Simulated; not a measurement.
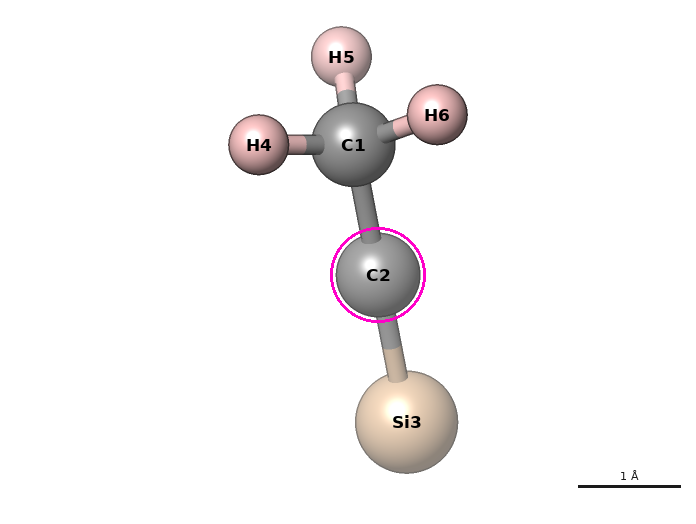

Orthographic view. Atoms fade into the background with distance from the viewer. The species has charge −1 and is a spin singlet. Computed geometry: PBE-D4/def2-SVPD optimisation. No frequency run is at hand to confirm it as a minimum.

Q: Which atoms are bonded to the circled atom?

A: The circled atom is C2; it is bonded to C1, Si3.

Q: Of C1 and H5, which is nearer the viewer?

A: C1; the bond to H5 points away from the viewer, so it looks shorter than its 1.12 Å.

Q: Which atom is farthest from the viewer?

A: Si3, 1.2 Å behind the mean position.

Run time: the calculation behind this (6 atoms in its input) took 7.5 s on 2 threads of AMD EPYC 9R14. The host was shared with other jobs. The program was a development build.
